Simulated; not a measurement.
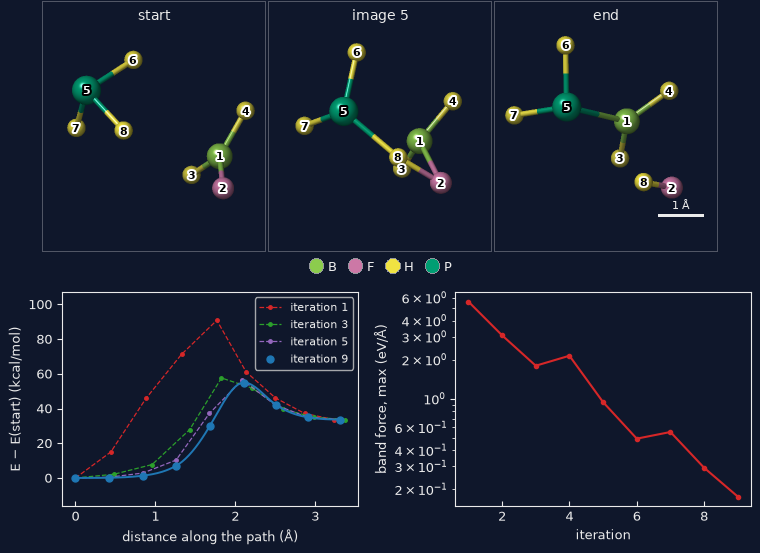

A search for the minimum-energy path of BPH₅F, made up of BH2F and PH3 by the nudged elastic band. Images are numbered from 0 (start) to 8 (end). The plot follows the band through its iterations. Style: ball-and-stick. Shown from a free direction.

Theory: RKS BHLYP-D4/6-31G*. Settings: 7 movable images; climbing image; force threshold 0.2 eV/Å; iteration limit 60; starting path through a guess of the saddle point.

### Judge this run.

The run met only a loose threshold, so the barrier can't be trusted yet. The band converged in 9 iterations. The largest component of the band force went from 5.6 to 0.18 eV/Å. The climbing image converged on the top of the path. Its curvatures weren't checked. The force threshold is so loose that the height of the top is at best an upper bound. The first iteration put the highest image at 90.8 kcal/mol. The energy climbs by 54.9 kcal/mol to image 5 and then falls by 21.3 kcal/mol, so the end point sits at +33.6 kcal/mol.

Limits of the set-up: the start holds two separate molecules, 2.8 Å apart at their closest, whose relative position is a soft coordinate.

Timing: the BHLYP-D4/6-31G* path search behind this (8 atoms in its input) took 2.1 min of wall time on one thread of Arm Neoverse V1, with a peak memory of 0.11 GiB. Command: `dft run input.yaml --threads 1 --pin off --max-ram 2048MiB --backend cpu --events-out ev --progress --plain --runs-dir out`. The host was shared with other jobs. The program was a development build.
